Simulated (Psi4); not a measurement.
Run report: CH$_{6}$Sn (charge +1), single-point calculation

System: CH$_{6}$Sn, charge +1, multiplicity 2.
Method: HF/STO-3G, UHF (Psi4 1.11).

The run did not end well. The geometry is that of the parent species in another charge or spin state. The geometry comes from this level: PBE0-D4/def2-TZVP.

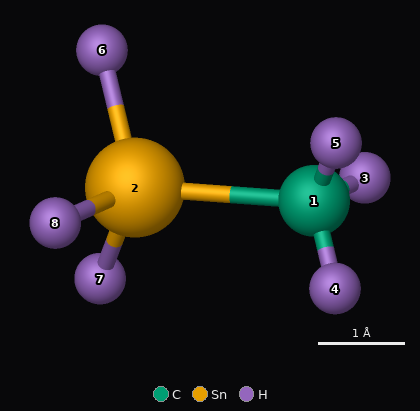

*The structure as given in the input (ball-and-stick view, seen at a tilt; atoms are numbered from 1 in the order of the input). Sticks mark near contacts.*

Bond lengths as drawn: C–H 1.09 Å, C–Sn 2.14 Å and H–Sn 1.71 Å.

### What the run reported

| quantity | value |
| --- | --- |
| outcome | not converged |
| hardware | 1 thread of Intel Xeon (Sapphire Rapids), 16 GiB of memory available, shared host |
| wall time | 2.2 s |
| peak memory | 0.19 GiB |

The run did not converge: “Could not converge SCF iterations in 100 iterations.” Its last values are not results. The record of the run, not the program, notes: occupations held by overlap or a lasting level shift; may not be the lowest state.

### Input (input.inp)
```
memory 1600 mb

molecule m {
  1 2
  C      1.094500     0.367400    -0.110600
  Sn    -0.919400    -0.329100     0.082100
  H      1.300500     0.627700    -1.148800
  H      1.789300    -0.411200     0.204000
  H      1.244600     1.249200     0.512300
  H     -2.012000     0.886800    -0.417500
  H     -1.156700    -1.716400    -0.887800
  H     -1.248700    -0.731500     1.710400
  units angstrom
  symmetry c1
}

set basis STO-3G
set reference uhf
set puream true
set e_convergence 1e-09
set d_convergence 1e-06
set scf_type pk
set maxiter 100
set mom_start 5

energy('scf')
```

Run as:
```bash
psi4 -n 1 input.inp input.out
```

### Log
```
Psi4 1.11 release

   => Loading Basis Set <=

    Name: STO-3G
    Role: ORBITAL
    Keyword: BASIS

         ---------------------------------------------------------
                                   SCF
                              UHF Reference
                        1 Threads,   1525 MiB Core
         ---------------------------------------------------------

  ==> Geometry <==

    Molecular point group: c1
    Full point group: C1

    Geometry (in Angstrom), charge = 1, multiplicity = 2:

       Center              X                  Y                   Z               Mass
    ------------   -----------------  -----------------  -----------------  -----------------
         C            1.799018529992     0.622183451728    -0.172138300423    12.000000000000
         SN          -0.214881470008    -0.074316548272     0.020561699577   119.902201630000
         H            2.005018529992     0.882483451728    -1.210338300423     1.007825032230
         H            2.493818529992    -0.156416548272     0.142461699577     1.007825032230
         H            1.949118529992     1.503983451728     0.450761699577     1.007825032230
         H           -1.307481470008     1.141583451728    -0.479038300423     1.007825032230
         H           -0.452181470008    -1.461616548272    -0.949338300423     1.007825032230
         H           -0.544181470008    -0.476716548272     1.648861699577     1.007825032230

  Running in c1 symmetry.

  Rotational constants: A =      1.53769  B =      0.22983  C =      0.22983 [cm^-1]
  Rotational constants: A =  46098.65174  B =   6890.18578  C =   6890.16925 [MHz]
  Nuclear repulsion =  164.433458434361711

  Charge       = 1
  Multiplicity = 2
  Electrons    = 61
  Nalpha       = 31
  Nbeta        = 30

  ==> Algorithm <==

  SCF Algorithm Type is PK.
  DIIS enabled.
  MOM enabled.
  Fractional occupation disabled.
  Guess Type is SAD.
  Energy threshold   = 1.00e-09
  Density threshold  = 1.00e-06
  Integral threshold = 1.00e-12

  ==> Primary Basis <==

  Basis Set: STO-3G
    Blend: STO-3G
    Number of shells: 20
    Number of basis functions: 38
    Number of Cartesian functions: 40
    Spherical Harmonics?: true
    Max angular momentum: 2

  ==> Integral Setup <==

  Using in-core PK algorithm.
   Calculation information:
      Number of atoms:                   8
      Number of AO shells:              20
      Number of primitives:             60
      Number of atomic orbitals:        40
      Number of basis functions:        38

      Integral cutoff                 1.00e-12
      Number of threads:                 1

  Performing in-core PK
  Using 549822 doubles for integral storage.
  We computed 20910 shell quartets total.
  Whereas there are 22155 unique shell quartets.

  ==> DiskJK: Disk-Based J/K Matrices <==

    J tasked:                  Yes
    K tasked:                  Yes
    wK tasked:                  No
    Memory [MiB]:             1144
    Schwarz Cutoff:          1E-12

  Minimum eigenvalue in the overlap matrix is 2.3649756247E-01.
  Reciprocal condition number of the overlap matrix is 1.0325132138E-01.
    Using symmetric orthogonalization.

  ==> Pre-Iterations <==

  SCF Guess: Superposition of Atomic Densities via on-the-fly atomic UHF (no occupation information).

   -------------------------
    Irrep   Nso     Nmo
   -------------------------
     A         38      38
   -------------------------
    Total      38      38
   -------------------------

  ==> Iterations <==

                        Total Energy        Delta E     RMS |[F,P]|

   @UHF iter SAD: -6000.00096091943124   -6.00000e+03   0.00000e+00
   @UHF iter   1: -6003.50214646977565   -3.50119e+00   1.45891e-02 ADIIS/DIIS
   @UHF iter   2: -6003.78940383496320   -2.87257e-01   6.34299e-03 ADIIS/DIIS
   @UHF iter   3: -6003.83551869645089   -4.61149e-02   1.73277e-03 ADIIS/DIIS
   @UHF iter   4: -6003.84996511802183   -1.44464e-02   1.34799e-03 ADIIS/DIIS
   @UHF iter   5: -6003.86243882399867   -1.24737e-02   5.17842e-04 ADIIS/DIIS/MOM
   @UHF iter   6: -6003.86310449943539   -6.65675e-04   3.27190e-04 ADIIS/DIIS/MOM
   @UHF iter   7: -6003.86380053434914   -6.96035e-04   2.50770e-04 ADIIS/DIIS/MOM
   @UHF iter   8: -6003.86496916111173   -1.16863e-03   2.57595e-04 ADIIS/DIIS/MOM
   @UHF iter   9: -6003.86512758314166   -1.58422e-04   2.57192e-04 ADIIS/DIIS/MOM
[... 81 lines of further cycles ...]
   @UHF iter  91: -5631.31439430108912   -2.58604e+00   1.06667e-02 ADIIS/DIIS/MOM
   @UHF iter  92: -5597.97638248397470    3.33380e+01   1.88621e-02 ADIIS/DIIS/MOM
   @UHF iter  93: -5598.86015096555275   -8.83768e-01   1.73593e-02 ADIIS/DIIS/MOM
   @UHF iter  94: -5631.33184536493445   -3.24717e+01   4.21712e-03 ADIIS/DIIS/MOM
   @UHF iter  95: -5598.87084302898074    3.24610e+01   1.50522e-02 ADIIS/DIIS/MOM
   @UHF iter  96: -5630.05895706479987   -3.11881e+01   3.64559e-03 ADIIS/DIIS/MOM
   @UHF iter  97: -5598.86678895275054    3.11922e+01   1.42918e-02 ADIIS/DIIS/MOM
   @UHF iter  98: -5631.03794655345428   -3.21712e+01   5.38971e-03 ADIIS/DIIS/MOM
   @UHF iter  99: -5631.04284365794319   -4.89710e-03   4.55001e-03 ADIIS/DIIS/MOM
   @UHF iter 100: -5631.35881843196512   -3.15975e-01   2.46703e-03 ADIIS/DIIS/MOM

PsiException: Could not converge SCF iterations in 100 iterations.

  Failed to converge.

psi4.driver.p4util.exceptions.SCFConvergenceError: Could not converge SCF iterations in 100 iterations.

Printing out the relevant lines from the Psithon --> Python processed input file:
    core.set_global_option("E_CONVERGENCE", 1e-09)
    core.set_global_option("D_CONVERGENCE", 1e-06)
    core.set_global_option("SCF_TYPE", "pk")
    core.set_global_option("MAXITER", 100)
    core.set_global_option("MOM_START", 5)
--> energy('scf')

!-------------------------------------------------------!
!                                                       !
!  Could not converge SCF iterations in 100 iterations. !
!                                                       !
!-------------------------------------------------------!

    Psi4 run time: 0:00:01.24
```
